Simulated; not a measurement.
# Rb2Sr: a trial structure relaxed, part 2 of 4

Aim: relax Rb2Sr from this start, cubic Laves (C15) type (Fd-3m, No. 227), and see where it ends.

DFT PBE, scalar-relativistic, plane waves, PAW.

## Step 3: Coarse relaxation (candidate A)

input.yaml, as its differences from that of step 2:

```diff
@@ -25 +25,6 @@
   eigenvalues: true
+relax:
+  adjacent_minimum: "off"
+  f_tol: 0.04
+  max_steps: 70
+  cell: { stress_tol: 0.4 }
```

Command:

```bash
$ dft run input.yaml --threads 1 --pin off --max-ram 2560MiB --backend cpu --events-out ev --progress --plain --runs-dir out
```

Standard output:

```text
Warning: RAYON_NUM_THREADS=1 ignored (pool sized by the plan → 1); use --threads N
Engine: dft, x86_64-unknown-linux-gnu
Pseudopotentials: kind: paw
Pseudopotential: Rb, paw, valence charge 9, recommended cutoff 420 eV (normal), Rb.paw
Pseudopotential: Sr, paw, valence charge 10, recommended cutoff 420 eV (normal), Sr.paw
Functional definition: PBE
  parameter kappa = 0.804
  parameter beta = 0.06672455060314922
  exchange = pbe_x(kappa = kappa, mu = beta*pi^2/3)
  correlation = pbe_c(beta = beta)
Crystal: 6 atoms, lattice volume = 231.338 Å³
Basis set: ecut = 420 eV, 4573 PW (Γ), exchange–correlation on 96×96×96 points (8 copies of the dense FFT grid, shifted against one another)
Bands: 34, of which v1, the nominal top of the filled ones, is band 28 counted from 1 (27 counted from 0)
Symmetry: 48 space group operations
Space group: Fd-3m (ITA 227), of the structure as read, at distance tolerance 6.1e-5 Å
k-points: 8 of 64
Non-local potential: Rb, projectors of the file, l = 0: 3, l = 1: 2, l = 2: 2
Non-local potential: Sr, projectors of the file, l = 0: 3, l = 1: 2, l = 2: 2
PAW form: soft (Blöchl's): semilocal exchange-correlation on the pseudo side does not see the compensation charge
PAW one-centre angular grid: Rb, 110 points (default); XC on 64 Gauss nodes
PAW one-centre angular grid: Sr, 110 points (default); XC on 64 Gauss nodes
Initial density: superposition of atomic densities (neutral atoms: chi_scale 0, normalization atom), corrected by the library's trained network
Initial wavefunctions: pseudopotential atomic-orbital guess
Functional: x = pbe(κ = 0.804, μ = 0.2195149727645171), c = pbe(β = 0.06672455060314922)
SCF iter   1: F=—  HF=-20152.895591 eV  |F-HF|=—  |Δ(HF+E_count)|=         —  Δρ=1.28e-3  dr2=4.12e-3  ethr=1.77e-3  ⟨swp⟩=10.4  Hψ=1464  notcnv=0
preconditioner: auto → Kerker (q_TF=auto, 2.154 Å⁻¹)  [metal: Δε(μ)=0.064 eV  Ē_g=1.782 eV  σ=0.100 eV  W_gap=0.34  n_scr=50 (ndim 8)  ℏωp=6.9 eV  f_vac=0.000  D(μ)=7.84/eV (n_scr^D=58)]
SCF iter   2: F=—  HF=-20152.895495 eV  |F-HF|=—  |Δ(HF+E_count)|=   9.65e-5  Δρ=8.03e-4  dr2=1.91e-3  ethr=7.37e-6  ⟨swp⟩=2.5  Hψ=556  notcnv=0  defer=1
SCF iter   3: F=—  HF=-20152.895688 eV  |F-HF|=—  |Δ(HF+E_count)|=   1.93e-4  Δρ=2.29e-4  dr2=6.99e-5  ethr=3.41e-6  ⟨swp⟩=2.5  Hψ=441  notcnv=0  defer=1
SCF iter   4: F=—  HF=-20152.895512 eV  |F-HF|=—  |Δ(HF+E_count)|=   1.76e-4  Δρ=5.09e-5  dr2=7.52e-6  ethr=1.25e-7  ⟨swp⟩=2.0  Hψ=480  notcnv=0  defer=1
SCF iter   5: F=—  HF=-20152.895513 eV  |F-HF|=—  |Δ(HF+E_count)|=   1.21e-6  Δρ=1.88e-5  dr2=9.41e-7  ethr=1.34e-8  ⟨swp⟩=2.0  Hψ=304  notcnv=0  defer=1
SCF iter   6: F=-20152.895513 eV  HF=-20152.895513 eV  |F-HF|=9.17e-9  |Δ(HF+E_count)|=   2.07e-7  Δρ=4.24e-6  dr2=5.82e-8  ethr=1.79e-10  ⟨swp⟩=8.1  Hψ=1629  notcnv=0
SCF 1 converged in 6 iterations: F = -20152.895513 eV  dr2 = 5.82e-8
relax step   1: F+E_penalty+E_count = -20152.89551296 eV  Δ(F+E_penalty+E_count) = +0.000e0 eV  max|allowed force component| = 8.481e-18 eV/Å  Δτ_max = 0.0000 Å  P = +9.033 GPa  Ω = 231.338 Å³  (6 SCF iters, dr2 threshold 1.00e-7 eV, accepted)
Crystal: 6 atoms, lattice volume = 266.847 Å³
Basis set: ecut = 420 eV, 5161 PW (Γ), exchange–correlation on 96×96×96 points (8 copies of the dense FFT grid, shifted against one another)
Initial density: handed on by an earlier stage of this run
Initial wavefunctions: those handed on with the density
iter 1 solved again at ethr=2.31e-4 eV; its pass at ethr=3.10e-3 eV (dr2=1.29e-1 eV) is discarded
SCF iter   1: F=—  HF=-20154.524531 eV  |F-HF|=—  |Δ(HF+E_count)|=         —  Δρ=3.02e-3  dr2=1.31e-1  ethr=2.31e-4  ⟨swp⟩=1.0  Hψ=1391  notcnv=0
preconditioner: auto → Kerker (q_TF=auto, 2.103 Å⁻¹)  [metal: Δε(μ)=0.104 eV  Ē_g=1.819 eV  σ=0.100 eV  W_gap=0.48  n_scr=50 (ndim 8)  ℏωp=6.4 eV  f_vac=0.000  D(μ)=7.91/eV (n_scr^D=58)]
SCF iter   2: F=—  HF=-20154.503784 eV  |F-HF|=—  |Δ(HF+E_count)|=   2.07e-2  Δρ=2.02e-3  dr2=6.86e-2  ethr=2.31e-4  ⟨swp⟩=1.2  Hψ=274  notcnv=0
SCF iter   3: F=—  HF=-20154.483706 eV  |F-HF|=—  |Δ(HF+E_count)|=   2.01e-2  Δρ=6.89e-4  dr2=1.24e-3  ethr=1.23e-4  ⟨swp⟩=3.6  Hψ=474  notcnv=0
SCF iter   4: F=—  HF=-20154.483711 eV  |F-HF|=—  |Δ(HF+E_count)|=   5.46e-6  Δρ=1.76e-4  dr2=2.70e-4  ethr=2.21e-6  ⟨swp⟩=2.1  Hψ=514  notcnv=0  defer=1
SCF iter   5: F=—  HF=-20154.483477 eV  |F-HF|=—  |Δ(HF+E_count)|=   2.34e-4  Δρ=6.95e-5  dr2=3.42e-5  ethr=4.82e-7  ⟨swp⟩=2.8  Hψ=455  notcnv=0  defer=1
SCF iter   6: F=—  HF=-20154.483477 eV  |F-HF|=—  |Δ(HF+E_count)|=   3.90e-7  Δρ=1.46e-5  dr2=1.25e-6  ethr=6.11e-8  ⟨swp⟩=2.0  Hψ=305  notcnv=0  defer=1
SCF iter   7: F=-20154.483477 eV  HF=-20154.483477 eV  |F-HF|=4.12e-9  |Δ(HF+E_count)|=   2.75e-8  Δρ=2.86e-6  dr2=2.68e-8  ethr=1.07e-9  ⟨swp⟩=8.6  Hψ=1393  notcnv=0
SCF 2 converged in 7 iterations: F = -20154.483477 eV  dr2 = 2.68e-8
relax step   2: F+E_penalty+E_count = -20154.48347700 eV  Δ(F+E_penalty+E_count) = -1.588e0 eV  max|allowed force component| = 1.715e-17 eV/Å  Δτ_max = 0.0000 Å  P = +5.584 GPa  Ω = 266.847 Å³  energy of the carried Pulay correction = -5.320e-4 eV  (7 SCF iters, dr2 threshold 6.00e-7 eV, accepted)
Crystal: 6 atoms, lattice volume = 305.816 Å³
Basis set: ecut = 420 eV, 5961 PW (Γ), exchange–correlation on 96×96×96 points (8 copies of the dense FFT grid, shifted against one another)
iter 1 solved again at ethr=1.27e-4 eV; its pass at ethr=3.10e-3 eV (dr2=7.09e-2 eV) is discarded
SCF iter   1: F=—  HF=-20155.566961 eV  |F-HF|=—  |Δ(HF+E_count)|=         —  Δρ=2.06e-3  dr2=7.18e-2  ethr=1.27e-4  ⟨swp⟩=1.1  Hψ=1386  notcnv=0
preconditioner: auto → Kerker (q_TF=auto, 2.056 Å⁻¹)  [metal: Δε(μ)=0.016 eV  Ē_g=1.803 eV  σ=0.100 eV  W_gap=0.09  n_scr=58 (ndim 8)  ℏωp=6.0 eV  f_vac=0.000  D(μ)=10.82/eV (n_scr^D=64)]
SCF iter   2: F=—  HF=-20155.555497 eV  |F-HF|=—  |Δ(HF+E_count)|=   1.15e-2  Δρ=1.37e-3  dr2=3.84e-2  ethr=1.27e-4  ⟨swp⟩=1.4  Hψ=276  notcnv=0
SCF iter   3: F=—  HF=-20155.543691 eV  |F-HF|=—  |Δ(HF+E_count)|=   1.18e-2  Δρ=4.90e-4  dr2=8.86e-4  ethr=6.85e-5  ⟨swp⟩=3.0  Hψ=420  notcnv=0
SCF iter   4: F=—  HF=-20155.543655 eV  |F-HF|=—  |Δ(HF+E_count)|=   3.60e-5  Δρ=1.29e-4  dr2=1.38e-4  ethr=1.58e-6  ⟨swp⟩=2.4  Hψ=525  notcnv=0
SCF iter   5: F=—  HF=-20155.543464 eV  |F-HF|=—  |Δ(HF+E_count)|=   1.91e-4  Δρ=5.64e-5  dr2=2.91e-5  ethr=2.47e-7  ⟨swp⟩=2.4  Hψ=413  notcnv=0
SCF iter   6: F=—  HF=-20155.543463 eV  |F-HF|=—  |Δ(HF+E_count)|=   1.48e-6  Δρ=1.29e-5  dr2=1.35e-6  ethr=5.19e-8  ⟨swp⟩=2.0  Hψ=309  notcnv=0
SCF iter   7: F=-20155.543463 eV  HF=-20155.543463 eV  |F-HF|=1.33e-9  |Δ(HF+E_count)|=   8.33e-8  Δρ=2.40e-6  dr2=2.86e-8  ethr=1.07e-9  ⟨swp⟩=8.9  Hψ=1302  notcnv=0
SCF 3 converged in 7 iterations: F = -20155.543463 eV  dr2 = 2.86e-8
relax step   3: F+E_penalty+E_count = -20155.54346284 eV  Δ(F+E_penalty+E_count) = -1.060e0 eV  max|allowed force component| = 3.084e-17 eV/Å  Δτ_max = 0.0000 Å  P = +3.324 GPa  Ω = 305.816 Å³  energy of the carried Pulay correction = -1.036e-3 eV  (7 SCF iters, dr2 threshold 6.00e-7 eV, accepted)
Crystal: 6 atoms, lattice volume = 348.405 Å³
Basis set: ecut = 420 eV, 6855 PW (Γ), exchange–correlation on 96×96×96 points (8 copies of the dense FFT grid, shifted against one another)
iter 1 solved again at ethr=6.83e-5 eV; its pass at ethr=3.10e-3 eV (dr2=3.82e-2 eV) is discarded
SCF iter   1: F=—  HF=-20156.216786 eV  |F-HF|=—  |Δ(HF+E_count)|=         —  Δρ=1.36e-3  dr2=3.85e-2  ethr=6.83e-5  ⟨swp⟩=1.4  Hψ=1427  notcnv=0
preconditioner: auto → Kerker (q_TF=auto, 2.012 Å⁻¹)  [metal: Δε(μ)=0.020 eV  Ē_g=1.765 eV  σ=0.100 eV  W_gap=0.11  n_scr=58 (ndim 8)  ℏωp=5.6 eV  f_vac=0.000  D(μ)=11.19/eV (n_scr^D=64)]
SCF iter   2: F=—  HF=-20156.210771 eV  |F-HF|=—  |Δ(HF+E_count)|=   6.01e-3  Δρ=9.15e-4  dr2=2.06e-2  ethr=6.83e-5  ⟨swp⟩=1.4  Hψ=275  notcnv=0
SCF iter   3: F=—  HF=-20156.204465 eV  |F-HF|=—  |Δ(HF+E_count)|=   6.31e-3  Δρ=3.30e-4  dr2=5.45e-4  ethr=3.69e-5  ⟨swp⟩=2.6  Hψ=394  notcnv=0
SCF iter   4: F=—  HF=-20156.204254 eV  |F-HF|=—  |Δ(HF+E_count)|=   2.12e-4  Δρ=9.26e-5  dr2=7.95e-5  ethr=9.73e-7  ⟨swp⟩=2.1  Hψ=443  notcnv=0
SCF iter   5: F=—  HF=-20156.204247 eV  |F-HF|=—  |Δ(HF+E_count)|=   6.67e-6  Δρ=3.85e-5  dr2=1.70e-5  ethr=1.42e-7  ⟨swp⟩=2.6  Hψ=413  notcnv=0
SCF iter   6: F=—  HF=-20156.204246 eV  |F-HF|=—  |Δ(HF+E_count)|=   6.72e-7  Δρ=9.08e-6  dr2=9.67e-7  ethr=3.04e-8  ⟨swp⟩=2.0  Hψ=305  notcnv=0
SCF iter   7: F=-20156.204246 eV  HF=-20156.204246 eV  |F-HF|=2.75e-9  |Δ(HF+E_count)|=   6.01e-8  Δρ=1.82e-6  dr2=2.12e-8  ethr=1.07e-9  ⟨swp⟩=9.4  Hψ=1270  notcnv=0
SCF 4 converged in 7 iterations: F = -20156.204246 eV  dr2 = 2.12e-8
relax step   4: F+E_penalty+E_count = -20156.20424626 eV  Δ(F+E_penalty+E_count) = -6.608e-1 eV  max|allowed force component| = 1.889e-17 eV/Å  Δτ_max = 0.0000 Å  P = +1.765 GPa  Ω = 348.405 Å³  energy of the carried Pulay correction = -1.510e-3 eV  (7 SCF iters, dr2 threshold 6.00e-7 eV, accepted)
Crystal: 6 atoms, lattice volume = 394.728 Å³
Basis set: ecut = 420 eV, 7727 PW (Γ), exchange–correlation on 96×96×96 points (8 copies of the dense FFT grid, shifted against one another)
iter 1 solved again at ethr=3.73e-5 eV; its pass at ethr=3.10e-3 eV (dr2=2.09e-2 eV) is discarded
SCF iter   1: F=—  HF=-20156.551797 eV  |F-HF|=—  |Δ(HF+E_count)|=         —  Δρ=9.10e-4  dr2=2.08e-2  ethr=3.73e-5  ⟨swp⟩=1.9  Hψ=1388  notcnv=0
preconditioner: auto → Kerker (q_TF=auto, 1.970 Å⁻¹)  [metal: Δε(μ)=0.004 eV  Ē_g=1.677 eV  σ=0.100 eV  W_gap=0.02  n_scr=58 (ndim 8)  ℏωp=5.3 eV  f_vac=0.000  D(μ)=10.89/eV (n_scr^D=64)]
SCF iter   2: F=—  HF=-20156.548740 eV  |F-HF|=—  |Δ(HF+E_count)|=   3.06e-3  Δρ=6.23e-4  dr2=1.16e-2  ethr=3.72e-5  ⟨swp⟩=1.2  Hψ=274  notcnv=0
SCF iter   3: F=—  HF=-20156.545291 eV  |F-HF|=—  |Δ(HF+E_count)|=   3.45e-3  Δρ=1.93e-4  dr2=3.54e-4  ethr=2.06e-5  ⟨swp⟩=2.1  Hψ=325  notcnv=0
SCF iter   4: F=—  HF=-20156.545089 eV  |F-HF|=—  |Δ(HF+E_count)|=   2.02e-4  Δρ=4.46e-5  dr2=2.51e-5  ethr=6.33e-7  ⟨swp⟩=2.4  Hψ=316  notcnv=0
SCF iter   5: F=—  HF=-20156.545090 eV  |F-HF|=—  |Δ(HF+E_count)|=   1.09e-6  Δρ=1.63e-5  dr2=3.36e-6  ethr=4.48e-8  ⟨swp⟩=2.8  Hψ=396  notcnv=0
SCF iter   6: F=-20156.545090 eV  HF=-20156.545090 eV  |F-HF|=1.01e-8  |Δ(HF+E_count)|=   3.65e-7  Δρ=4.66e-6  dr2=1.65e-7  ethr=1.07e-9  ⟨swp⟩=9.9  Hψ=1306  notcnv=0
SCF 5 converged in 6 iterations: F = -20156.545090 eV  dr2 = 1.65e-7
relax step   5: F+E_penalty+E_count = -20156.54509040 eV  Δ(F+E_penalty+E_count) = -3.408e-1 eV  max|allowed force component| = 2.236e-17 eV/Å  Δτ_max = 0.0000 Å  P = +0.678 GPa  Ω = 394.728 Å³  energy of the carried Pulay correction = -1.956e-3 eV  (6 SCF iters, dr2 threshold 6.00e-7 eV, accepted)
Crystal: 6 atoms, lattice volume = 430.312 Å³
Basis set: ecut = 420 eV, 8393 PW (Γ), exchange–correlation on 96×96×96 points (8 copies of the dense FFT grid, shifted against one another)
iter 1 solved again at ethr=1.06e-5 eV; its pass at ethr=3.10e-3 eV (dr2=5.92e-3 eV) is discarded
SCF iter   1: F=—  HF=-20156.630688 eV  |F-HF|=—  |Δ(HF+E_count)|=         —  Δρ=4.95e-4  dr2=5.97e-3  ethr=1.06e-5  ⟨swp⟩=2.2  Hψ=1402  notcnv=0
preconditioner: auto → Kerker (q_TF=auto, 1.942 Å⁻¹)  [metal: Δε(μ)=0.001 eV  Ē_g=1.658 eV  σ=0.100 eV  W_gap=0.01  n_scr=58 (ndim 8)  ℏωp=5.1 eV  f_vac=0.000  D(μ)=10.63/eV (n_scr^D=64)]
SCF iter   2: F=—  HF=-20156.629973 eV  |F-HF|=—  |Δ(HF+E_count)|=   7.15e-4  Δρ=3.37e-4  dr2=3.38e-3  ethr=1.06e-5  ⟨swp⟩=1.0  Hψ=272  notcnv=0
SCF iter   3: F=—  HF=-20156.629096 eV  |F-HF|=—  |Δ(HF+E_count)|=   8.77e-4  Δρ=9.55e-5  dr2=1.01e-4  ethr=6.04e-6  ⟨swp⟩=2.1  Hψ=322  notcnv=0
SCF iter   4: F=—  HF=-20156.628874 eV  |F-HF|=—  |Δ(HF+E_count)|=   2.22e-4  Δρ=2.06e-5  dr2=6.61e-6  ethr=1.80e-7  ⟨swp⟩=2.4  Hψ=316  notcnv=0
SCF iter   5: F=—  HF=-20156.628874 eV  |F-HF|=—  |Δ(HF+E_count)|=   1.20e-7  Δρ=7.41e-6  dr2=6.23e-7  ethr=1.18e-8  ⟨swp⟩=3.0  Hψ=420  notcnv=0
SCF iter   6: F=-20156.628874 eV  HF=-20156.628874 eV  |F-HF|=2.25e-9  |Δ(HF+E_count)|=   1.33e-7  Δρ=2.14e-6  dr2=4.34e-8  ethr=1.07e-9  ⟨swp⟩=8.2  Hψ=1217  notcnv=0
SCF 6 converged in 6 iterations: F = -20156.628874 eV  dr2 = 4.34e-8
relax step   6: F+E_penalty+E_count = -20156.62887434 eV  Δ(F+E_penalty+E_count) = -8.378e-2 eV  max|allowed force component| = 2.544e-17 eV/Å  Δτ_max = 0.0000 Å  P = +0.108 GPa  Ω = 430.312 Å³  energy of the carried Pulay correction = -2.257e-3 eV  (6 SCF iters, dr2 threshold 6.00e-7 eV, accepted)
Basis set: ecut = 420 eV, 8393 PW (Γ), exchange–correlation on 120×120×120 points (8 copies of the dense FFT grid, shifted against one another)
Initial wavefunctions: pseudopotential atomic-orbital guess (no wavefunctions were taken with the density)
iter 1 solved again at ethr=3.38e-7 eV; its pass at ethr=3.10e-3 eV (dr2=1.89e-4 eV) is discarded
SCF iter   1: F=—  HF=-20156.650713 eV  |F-HF|=—  |Δ(HF+E_count)|=         —  Δρ=4.11e-4  dr2=1.62e-4  ethr=3.38e-7  ⟨swp⟩=5.2  Hψ=2359  notcnv=0
preconditioner: auto → Kerker (q_TF=auto, 1.942 Å⁻¹)  [metal: Δε(μ)=0.006 eV  Ē_g=1.654 eV  σ=0.100 eV  W_gap=0.03  n_scr=58 (ndim 8)  ℏωp=5.1 eV  f_vac=0.000  D(μ)=10.60/eV (n_scr^D=64)]
SCF iter   2: F=—  HF=-20156.650786 eV  |F-HF|=—  |Δ(HF+E_count)|=   7.21e-5  Δρ=2.10e-4  dr2=4.02e-5  ethr=2.89e-7  ⟨swp⟩=1.5  Hψ=277  notcnv=0
SCF iter   3: F=—  HF=-20156.650808 eV  |F-HF|=—  |Δ(HF+E_count)|=   2.22e-5  Δρ=1.05e-5  dr2=2.83e-7  ethr=7.19e-8  ⟨swp⟩=2.0  Hψ=475  notcnv=0
SCF iter   4: F=—  HF=-20156.651109 eV  |F-HF|=—  |Δ(HF+E_count)|=   3.01e-4  Δρ=1.81e-6  dr2=2.99e-8  ethr=5.06e-10  ⟨swp⟩=2.5  Hψ=482  notcnv=0
SCF iter   5: F=-20156.651109 eV  HF=-20156.651109 eV  |F-HF|=2.70e-9  |Δ(HF+E_count)|=   6.08e-9  Δρ=4.06e-7  dr2=3.80e-9  ethr=6.86e-12  ⟨swp⟩=7.2  Hψ=1247  notcnv=0
SCF 7 converged in 5 iterations: F = -20156.651109 eV  dr2 = 3.80e-9
relax step   7: F+E_penalty+E_count = -20156.65110899 eV  Δ(F+E_penalty+E_count) = -2.223e-2 eV  max|allowed force component| = 2.043e-17 eV/Å  Δτ_max = 0.0000 Å  P = +0.194 GPa  Ω = 430.312 Å³  stress off target by 1.94e-1 GPa  SCF on the basis re-selected at this cell (its energy is not comparable with the rows above)  (5 SCF iters)
basis re-selected at this cell: Δ(F+E_penalty+E_count) = -2.223e-2 eV, ΔP = +0.085 GPa vs the last step (what re-selecting the basis moved, of the pressure what is left beyond the Pulay correction that the steps carried, after the strain that the cell walked since its last selection, with what the two solves' SCF thresholds leave and, on support functions, any second-order correction that the steps lacked; it is no measure of the basis error at this ecutwfc). The dense FFT grid was sized anew with the basis: this SCF ran on 60×60×60 points, the steps before it on 48×48×48, so part of this shift can come from that change (see relax.cell in the input reference). This SCF's stress stands 1.94e-1 GPa from its target on what of the cell is left free (relax.cell.stress_tol is 4.00e-1 GPa) and its largest allowed force component is 2.04e-17 eV/Å (relax.f_tol is 4.00e-2 eV/Å): within both
SCF converged after 5 iterations
Free energy (F): -20156.651109 eV
Harris-Foulkes:  -20156.651109 eV  (|F-HF|=2.70e-9)
Internal energy: -20156.598115 eV  (E = F + TS)
E sigma→0 (E₀):  -20156.624612 eV
Entropy (-TS):   -0.052994 eV (-8.832 meV/atom)
Fermi energy:    3.140418 eV
--- Per-component energies (eV) ---
  E_band       = -750.665818
  E_kinetic    = 1243.018733
  E_local      = -4351.676730  (includes V_loc(G=0)·N_el)
  E_nonlocal   = 1101.531898
  E_hartree    = 1171.878655
  E_xc         = -858.426165
  E_vxc        = -857.734467  (∫ρ·V_xc dr)
  E_paw        = -15861.689720  (= ΣΔE_a)
  E_vpaw       = -229.562537  (= ΣTr[D̂ρ^β])
  E_aug_tail   = -0.000006  (compensation charges beyond the density's cutoff)
  E_ewald      = -2601.234780
  E_smearing   = -0.052994  (= −TS)
  E_closure    = -0.000000  (closes the sum)
  Σ components = -20156.651109   (vs F -20156.651109, Δ=0.00e0)
--- Forces (eV/Å), atoms counted from 1 ---
  atom   1  Rb     0.00000000    -0.00000000    -0.00000000
  atom   2  Rb     0.00000000    -0.00000000     0.00000000
  atom   3  Rb     0.00000000     0.00000000     0.00000000
  atom   4  Rb     0.00000000    -0.00000000     0.00000000
  atom   5  Sr    -0.00000000    -0.00000000    -0.00000000
  atom   6  Sr     0.00000000     0.00000000     0.00000000
  max |Σ_I F_I| component: 2.31e-18 eV/Å
--- Stress (GPa, compression-positive) ---
        0.193620       0.000000       0.000000
        0.000000       0.193620       0.000000
        0.000000       0.000000       0.193620
  P = ⅓ Tr σ = 0.1936 GPa (1.936 kbar)
--- Band table (eV; the first three rows and the last of 8) ---
  k-point 0: bands = ["-34.3610", "-34.3606", "-25.5408", "-25.5134", "-25.5134", "-25.5134", "-16.2978", "-16.2978", "-16.2978", "-16.2922", "-16.2922", "-16.2922", "-9.9734", "-9.7373", "-9.7373", "-9.7373", "-9.6571", "-9.6571", "-9.5150", "-9.5150", "-9.5150", "-9.5136", "-9.5136", "-9.5136", "0.5041", "3.2655", "3.3195", "3.3195", "3.3195", "3.8376", "3.8376", "3.8376", "3.9206", "4.0494"]
  k-point 1: bands = ["-34.3610", "-34.3607", "-25.5379", "-25.5163", "-25.5134", "-25.5134", "-16.2981", "-16.2981", "-16.2976", "-16.2924", "-16.2920", "-16.2920", "-9.9380", "-9.7294", "-9.7220", "-9.7220", "-9.6468", "-9.6468", "-9.5644", "-9.5410", "-9.5410", "-9.5146", "-9.5146", "-9.5135", "0.7501", "2.4528", "3.0588", "3.3417", "3.3417", "3.6665", "3.6665", "3.8822", "3.9961", "3.9961"]
  k-point 2: bands = ["-34.3609", "-34.3607", "-25.5339", "-25.5203", "-25.5134", "-25.5134", "-16.2983", "-16.2983", "-16.2973", "-16.2927", "-16.2917", "-16.2917", "-9.8955", "-9.7079", "-9.7079", "-9.7004", "-9.6421", "-9.6023", "-9.6023", "-9.6010", "-9.6010", "-9.5145", "-9.5145", "-9.5135", "1.3171", "1.5951", "2.8675", "3.3586", "3.3586", "3.5261", "3.5261", "4.1307", "4.2781", "4.2781"]
  k-point 7: bands = ["-34.3608", "-34.3608", "-25.5271", "-25.5271", "-25.5134", "-25.5134", "-16.2987", "-16.2987", "-16.2950", "-16.2950", "-16.2913", "-16.2913", "-9.8074", "-9.8074", "-9.6723", "-9.6723", "-9.6272", "-9.6272", "-9.6094", "-9.6094", "-9.5457", "-9.5457", "-9.5426", "-9.5426", "1.7969", "1.7969", "2.2815", "2.2815", "3.7083", "3.7083", "3.8272", "3.8272", "4.3264", "4.3264"]
--- Relaxed structure (6 steps of the walk, 6 accepted, 1 SCFs on fresh bases) ---
  F+E_penalty+E_count = -20156.65110899 eV   max|allowed force component| = 2.043e-17 eV/Å   (the final SCF, on the basis selected at the relaxed cell)
  cell:  # Å, volume = 430.3119 Å³
    - [1.0525127855449954e-33, 5.992174498350503, 5.992174498350503]
    - [5.992174498350503, 4.5460272355990336e-33, 5.992174498350503]
    - [5.992174498350503, 5.992174498350503, 3.2355612408886986e-33]
  atoms:
    - { symbol: Rb, position: [0.6249999999999999, 0.6249999999999999, 0.6249999999999999] }
    - { symbol: Rb, position: [0.125, 0.6249999999999999, 0.6249999999999998] }
    - { symbol: Rb, position: [0.6249999999999999, 0.6249999999999999, 0.125] }
    - { symbol: Rb, position: [0.6249999999999999, 0.125, 0.6249999999999998] }
    - { symbol: Sr, position: [-4.058280610593628e-35, -3.718589399053768e-35, 6.470431334962533e-35] }
    - { symbol: Sr, position: [0.24999999999999997, 0.24999999999999997, 0.24999999999999997] }
```

Wall time 47 s (1 thread of AMD EPYC 7R43 (Zen 3), shared host); peak memory 0.63 GiB.

The steps of the relaxation:

| step | energy from step 1 (eV/cell) | largest force component (eV/Å) | pressure (GPa) | volume (Å³) |
| --- | --- | --- | --- | --- |
| 1 | 0.0000 | 0.0000 | 9.03 | 231.34 |
| 2 | -1.5880 | 0.0000 | 5.58 | 266.85 |
| 3 | -2.6480 | 0.0000 | 3.32 | 305.82 |
| 4 | -3.3087 | 0.0000 | 1.76 | 348.41 |
| 5 | -3.6496 | 0.0000 | 0.68 | 394.73 |
| 6 | -3.7334 | 0.0000 | 0.11 | 430.31 |
| 7 | -3.7556 | 0.0000 | 0.19 | 430.31 |

Step 1 is the start. Step 7 repeats the geometry before it on a plane-wave basis chosen anew for that cell, so its energy need not be comparable with the rows above.

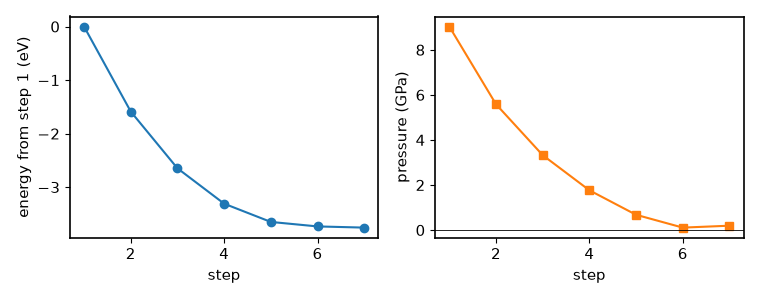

Energy and pressure along the relaxation.

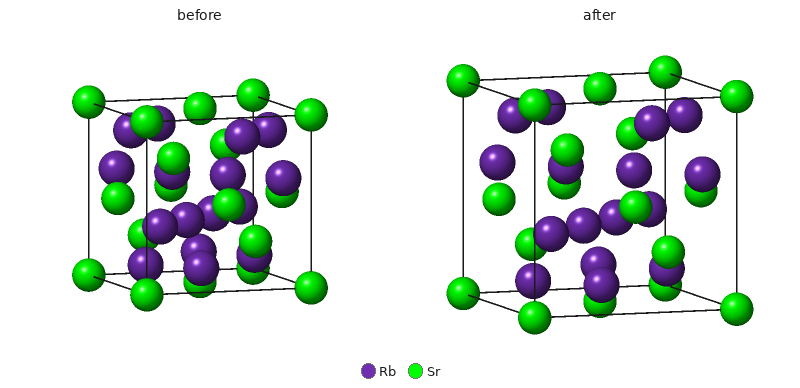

Before and after, at one scale.

Lengths and angles in the start's conventional setting:

|  | before | after | change |
| --- | --- | --- | --- |
| a (Å) | 9.745 | 11.984 | +23.0 % |
| b (Å) | 9.745 | 11.984 | +23.0 % |
| c (Å) | 9.745 | 11.984 | +23.0 % |
| volume (Å³/atom) | 38.56 | 71.72 | +86.0 % |
| shortest distance (Å) | 3.445 | 4.237 | +23.0 % |
| space group (0.01 Å) | Fd-3m | Fd-3m | same |

Forces and stress were held to the start's 48 operations: a distortion of lower symmetry was not tested.

(Part 2 of 4 ends here.)
